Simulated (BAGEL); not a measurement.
# triplet RbCl: a chain of runs

Wanted: a series of 9 runs (ROHF/ANO-RCC-MB, HF/ANO-RCC-VDZ, ROHF/ANO-RCC-VDZ, HF/ANO-RCC-VDZP, ROHF/ANO-RCC-VDZP, HF/ANO-RCC-VTZP, ROHF/ANO-RCC-VTZP, HF/ANO-RCC-VQZP, and more) of ClRb. 

Program for the calculation: BAGEL 1.2.2.

2 further runs of the same task are left out: 2 set aside as unsound or not needed.

## 1. The molecule

The species is RbCl (2 atoms), meant as a triplet with charge 0. SMILES of the parent species: `[Cl][Rb]`. The shape is that of a PBE0-D4/def2-TZVP optimisation. That shape belongs to the parent species and isn't relaxed for this state.

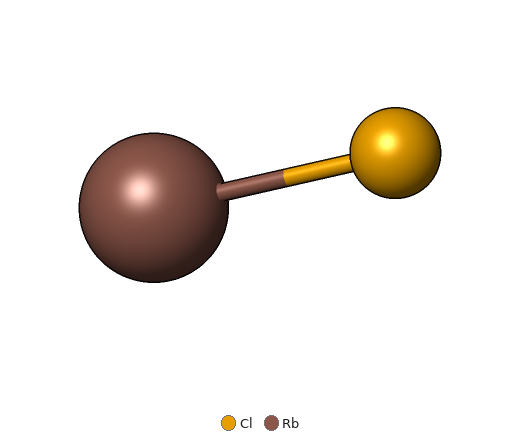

Viewed from a chosen angle; chlorine amber, rubidium brown.

## 2. A single-point energy at ROHF/ANO-RCC-MB (DKH2, density fitting with AutoAux, property spin gap) (run 1)

The input, input.json:

```json
{ "bagel" : [

{
  "title" : "molecule",
  "basis" : "ano-rcc-mb.json",
  "df_basis" : "ano-rcc-mb-autoaux.json",
  "angstrom" : true,
  "dkh" : true,
  "geometry" : [
    { "atom" : "Cl", "xyz" : [       0.000000,       0.000000,      -0.064480 ] },
    { "atom" : "Rb", "xyz" : [       0.000000,       0.000000,       2.779300 ] }
  ]
},

{ "title" : "rohf", "nopen" : 2 },

{ "title" : "print", "file" : "orbitals.molden", "orbitals" : true }

]}
```

The basis set ANO-RCC-MB is read from a file made from the Basis Set Exchange's data (not shown).

Started as:

```
$ BAGEL_NUM_THREADS=1 BAGEL input.json > input.out
```

The log of the run:

```text
* using 1 threads per process

  ===============================================================
  ===============================================================

  *** Geometry ***

  { "atom" : "Cl", "xyz" : [      0.000000,      0.000000,     -0.121850 ] },
  { "atom" : "Rb", "xyz" : [      0.000000,      0.000000,      5.252116 ] },

  Number of auxiliary basis functions:      524

  Since a DF basis is specified, we compute 2- and 3-index integrals:
    o Being stored without compression. Storage requirement is 0.004 GB

  Number of basis functions:       31
  Number of electrons      :       54

    * METHOD: MOLECULE                             0.25

  *** Open-shell HF ***

  === Nuclear Repulsion ===
   117.0457860705

      * DIIS with orbital gradients will be used.

  === ROHF iteration (ano-rcc-mb.json) ===
      0      -3439.73296797          0.00599594           0.06
      1      -3439.74012473          0.00167365           0.06
      2      -3439.74071351          0.00048306           0.06
      3      -3439.74077830          0.00006202           0.06
      4      -3439.74078260          0.00001868           0.06
      5      -3439.74078328          0.00000553           0.06
      6      -3439.74078336          0.00000097           0.06
      7      -3439.74078337          0.00000006           0.06
      8      -3439.74078337          0.00000001           0.06
    * SCF iteration converged.

    * S^2 (ROHF) is 2.0000

    * Permanent dipole moment:
           (   -0.000000,     0.000000,     1.435979) a.u.

    * METHOD: ROHF                                 0.79

    * METHOD: PRINT                                0.00

  ===============================================================
```

Run time: 1.2 s. Hardware: 1 thread of Arm Neoverse V1, shared host; peak memory 0.086 GiB.

## 3. The singlet: the energy at HF/ANO-RCC-VDZ (DKH2, density fitting with AutoAux, property spin gap) (run 2)

The input, calc.json:

```json
{ "bagel": [

{
  "title": "molecule",
  "basis": "ano-rcc-vdz.json",
  "df_basis": "ano-rcc-vdz-autoaux.json",
  "angstrom": true,
  "dkh": true,
  "geometry": [
    { "atom": "Cl", "xyz": [       0.000000,       0.000000,      -0.064480 ] },
    { "atom": "Rb", "xyz": [       0.000000,       0.000000,       2.779300 ] }
  ]
},

{ "title": "hf" },

{ "title": "print", "file": "orbitals.molden", "orbitals": true }

]}
```

The basis set ANO-RCC-VDZ is read from a file made from the Basis Set Exchange's data (not shown).

Started as:

```
$ BAGEL_NUM_THREADS=1 BAGEL calc.json > calc.out
```

The log of the run:

```text
* using 1 threads per process

  ===============================================================
  ===============================================================

  *** Geometry ***

  { "atom" : "Cl", "xyz" : [      0.000000,      0.000000,     -0.121850 ] },
  { "atom" : "Rb", "xyz" : [      0.000000,      0.000000,      5.252116 ] },

  Number of auxiliary basis functions:      524

  Since a DF basis is specified, we compute 2- and 3-index integrals:
    o Being stored without compression. Storage requirement is 0.006 GB

  Number of basis functions:       39
  Number of electrons      :       54

    * METHOD: MOLECULE                             0.26

  *** RHF ***

  === Nuclear Repulsion ===
   117.0457860705

      * DIIS with orbital gradients will be used.

  === RHF iteration (ano-rcc-vdz.json) ===
      0      -3439.82665993          0.01455046           0.03
      1      -3439.87327377          0.00565195           0.03
      2      -3439.88033127          0.00031156           0.03
      3      -3439.88036040          0.00005105           0.03
      4      -3439.88036129          0.00000653           0.03
      5      -3439.88036131          0.00000180           0.03
      6      -3439.88036131          0.00000033           0.03
      7      -3439.88036131          0.00000006           0.03
      8      -3439.88036131          0.00000001           0.03
      9      -3439.88036131          0.00000000           0.03
    * SCF iteration converged.

    * Permanent dipole moment:
           (    0.000000,     0.000000,    -5.213215) a.u.

    * METHOD: HF                                   0.62

    * METHOD: PRINT                                0.01

  ===============================================================
```

Run time: 1 s. Hardware: 1 thread of Arm Neoverse V1, shared host; peak memory 0.086 GiB.

Runs 3 to 7 aren't shown in full; the table further down has their settings and results.

## 4. The singlet: a single-point energy at HF/ANO-RCC-VQZP (DKH2, density fitting with AutoAux, property spin gap) (run 8)

The input, input.json:

```json
{ "bagel": [

{
  "title": "molecule",
  "basis": "ano-rcc-vqzp.json",
  "df_basis": "ano-rcc-vqzp-autoaux.json",
  "angstrom": "true",
  "dkh": "true",
  "geometry": [
    { "atom": "Cl", "xyz": [    0.000000,    0.000000,   -0.064480 ] },
    { "atom": "Rb", "xyz": [    0.000000,    0.000000,    2.779300 ] }
  ]
},
{ "title": "hf" },
{ "title": "print", "file": "orbitals.molden", "orbitals": "true" }

]}
```

The basis set ANO-RCC-VQZP is read from a file made from the Basis Set Exchange's data (not shown).

Started as:

```
$ BAGEL_NUM_THREADS=1 BAGEL input.json > input.out
```

The log of the run:

```text
* using 1 threads per process

  ===============================================================
  ===============================================================

  *** Geometry ***

  { "atom" : "Cl", "xyz" : [      0.000000,      0.000000,     -0.121850 ] },
  { "atom" : "Rb", "xyz" : [      0.000000,      0.000000,      5.252116 ] },

  Number of auxiliary basis functions:      928

  Since a DF basis is specified, we compute 2- and 3-index integrals:
    o Being stored without compression. Storage requirement is 0.127 GB

  Number of basis functions:      131
  Number of electrons      :       54

    * METHOD: MOLECULE                             1.59

  *** RHF ***

  === Nuclear Repulsion ===
   117.0457860705

      * DIIS with orbital gradients will be used.

  === RHF iteration (ano-rcc-vqzp.json) ===
      0      -3439.82426354          0.00690330           0.35
      1      -3439.88772292          0.00298118           0.34
      2      -3439.89907725          0.00021548           0.34
      3      -3439.89918711          0.00005237           0.34
      4      -3439.89919366          0.00001526           0.34
      5      -3439.89919417          0.00000271           0.33
      6      -3439.89919420          0.00000062           0.33
      7      -3439.89919420          0.00000014           0.33
      8      -3439.89919420          0.00000005           0.34
      9      -3439.89919420          0.00000001           0.34
     10      -3439.89919420          0.00000000           0.34
    * SCF iteration converged.

    * Permanent dipole moment:
           (   -0.000000,    -0.000000,    -4.391489) a.u.

    * METHOD: HF                                   5.20

    * METHOD: PRINT                                0.04

  ===============================================================
```

Wall time 7.2 s (1 thread of Arm Neoverse V1, shared host); peak memory 0.3 GiB.

## 5. The energy at ROHF/ANO-RCC-VQZP (DKH2, density fitting with AutoAux, property spin gap) (run 9)

The input, job.json:

```json
{ "bagel" : [

{
  "title" : "molecule",
  "basis" : "ano-rcc-vqzp.json",
  "df_basis" : "ano-rcc-vqzp-autoaux.json",
  "angstrom" : true,
  "dkh" : true,
  "geometry" : [
    { "atom" : "Cl", "xyz" : [       0.000000,       0.000000,      -0.064480 ] },
    { "atom" : "Rb", "xyz" : [       0.000000,       0.000000,       2.779300 ] }
  ]
},

{ "title" : "rohf", "nopen" : 2 },

{ "title" : "print", "file" : "orbitals.molden", "orbitals" : true }

]}
```

The basis set ANO-RCC-VQZP is read from a file made from the Basis Set Exchange's data (not shown).

Started as:

```
$ BAGEL_NUM_THREADS=1 BAGEL job.json > job.out
```

The log of the run:

```text
* using 1 threads per process

  ===============================================================
  ===============================================================

  *** Geometry ***

  { "atom" : "Cl", "xyz" : [      0.000000,      0.000000,     -0.121850 ] },
  { "atom" : "Rb", "xyz" : [      0.000000,      0.000000,      5.252116 ] },

  Number of auxiliary basis functions:      928

  Since a DF basis is specified, we compute 2- and 3-index integrals:
    o Being stored without compression. Storage requirement is 0.127 GB

  Number of basis functions:      131
  Number of electrons      :       54

    * METHOD: MOLECULE                             1.60

  *** Open-shell HF ***

  === Nuclear Repulsion ===
   117.0457860705

      * DIIS with orbital gradients will be used.

  === ROHF iteration (ano-rcc-vqzp.json) ===
      0      -3439.72525958          0.00729031           0.73
      1      -3439.74782376          0.00212992           0.71
      2      -3439.75023085          0.00075036           0.72
      3      -3439.75055393          0.00017508           0.72
      4      -3439.75068512          0.00005945           0.72
      5      -3439.75071239          0.00003474           0.71
      6      -3439.75072759          0.00001321           0.71
      7      -3439.75072967          0.00000509           0.71
      8      -3439.75072983          0.00000152           0.72
      9      -3439.75072985          0.00000051           0.73
     10      -3439.75072986          0.00000017           0.72
     11      -3439.75072986          0.00000005           0.72
     12      -3439.75072986          0.00000002           0.72
     13      -3439.75072986          0.00000001           0.72
     14      -3439.75072986          0.00000001           0.72
    * SCF iteration converged.

    * S^2 (ROHF) is 2.0000

    * Permanent dipole moment:
           (   -0.000000,     0.000000,     1.368525) a.u.

    * METHOD: ROHF                                12.28

    * METHOD: PRINT                                0.04

  ===============================================================
```

It took 14 s on 1 thread of Arm Neoverse V1, shared host; peak memory 0.3 GiB.

## 6. Overview of the runs

| run | level | partner | energy (Eh) | dipole moment (D) | ⟨S²⟩ | wall time |
| --- | --- | --- | --- | --- | --- | --- |
| 1 | ROHF/ANO-RCC-MB (DKH2, density fitting with AutoAux, property spin gap) | triplet | -3439.740783 | 3.65 | 2.000 | 1.2 s |
| 2 | HF/ANO-RCC-VDZ (DKH2, density fitting with AutoAux, property spin gap) | base | -3439.880361 | 13.25 | – | 1 s |
| 3 | ROHF/ANO-RCC-VDZ (DKH2, density fitting with AutoAux, property spin gap) | triplet | -3439.742768 | 3.30 | 2.000 | 1.6 s |
| 4 | HF/ANO-RCC-VDZP (DKH2, density fitting with AutoAux, property spin gap) | base | -3439.891218 | 12.08 | – | 1.4 s |
| 5 | ROHF/ANO-RCC-VDZP (DKH2, density fitting with AutoAux, property spin gap) | triplet | -3439.745811 | 3.54 | 2.000 | 2.4 s |
| 6 | HF/ANO-RCC-VTZP (DKH2, density fitting with AutoAux, property spin gap) | base | -3439.897548 | 11.40 | – | 3.6 s |
| 7 | ROHF/ANO-RCC-VTZP (DKH2, density fitting with AutoAux, property spin gap) | triplet | -3439.749950 | 3.52 | 2.000 | 6.3 s |
| 8 | HF/ANO-RCC-VQZP (DKH2, density fitting with AutoAux, property spin gap) | base | -3439.899194 | 11.16 | – | 7.2 s |
| 9 | ROHF/ANO-RCC-VQZP (DKH2, density fitting with AutoAux, property spin gap) | triplet | -3439.750730 | 3.48 | 2.000 | 14 s |

Convergence of the total energy of singlet RbCl with the basis set, against the last point:

| basis set | from the last (mEh) | wall time |
| --- | --- | --- |
| ANO-RCC-VDZ | +18.833 | 1 s |
| ANO-RCC-VDZP | +7.976 | 1.4 s |
| ANO-RCC-VTZP | +1.646 | 3.6 s |
| ANO-RCC-VQZP | +0.000 | 7.2 s |

Convergence of the HOMO energy of singlet RbCl with the basis set, against the last point:

| basis set | from the last (eV) | wall time |
| --- | --- | --- |
| ANO-RCC-VDZ | +0.3974 | 1 s |
| ANO-RCC-VDZP | +0.2094 | 1.4 s |
| ANO-RCC-VTZP | +0.0306 | 3.6 s |
| ANO-RCC-VQZP | +0.0000 | 7.2 s |

## 7. Summary of results

| quantity | value |
| --- | --- |
| run 9, ROHF/ANO-RCC-VQZP: total energy | -3439.75073 Eh |
| run 9, ROHF/ANO-RCC-VQZP: dipole moment | 3.48 D |
| run 9, ROHF/ANO-RCC-VQZP: ⟨S²⟩ | 2.000 |
| vertical energy of the triplet above the singlet, HF/ANO-RCC-VDZ | 3.744 eV |
| vertical energy of the triplet above the singlet, HF/ANO-RCC-VDZP | 3.957 eV |
| vertical energy of the triplet above the singlet, HF/ANO-RCC-VTZP | 4.016 eV |
| vertical energy of the triplet above the singlet, HF/ANO-RCC-VQZP | 4.040 eV |

In words: For the total energy of singlet RbCl to stay within 10 mEh of the last point, ANO-RCC-VDZP is the first point of the series from which all later ones do (1.4 s against 7.2 s). For the total energy of singlet RbCl to stay within 2 mEh of the last point, ANO-RCC-VTZP is the first point of the series from which all later ones do (3.6 s against 7.2 s). For the HOMO energy of singlet RbCl to stay within 0.1 eV of the last point, ANO-RCC-VTZP is the first point of the series from which all later ones do (3.6 s against 7.2 s). Over runs 1, 3, 5, 7, 9 the dipole moment (its size) runs from 3.30 D (ROHF/ANO-RCC-VDZ) to 3.65 D (ROHF/ANO-RCC-MB). In run 1 the basis is minimal, so the values are rough. All runs together took 39 s, the longest 14 s.
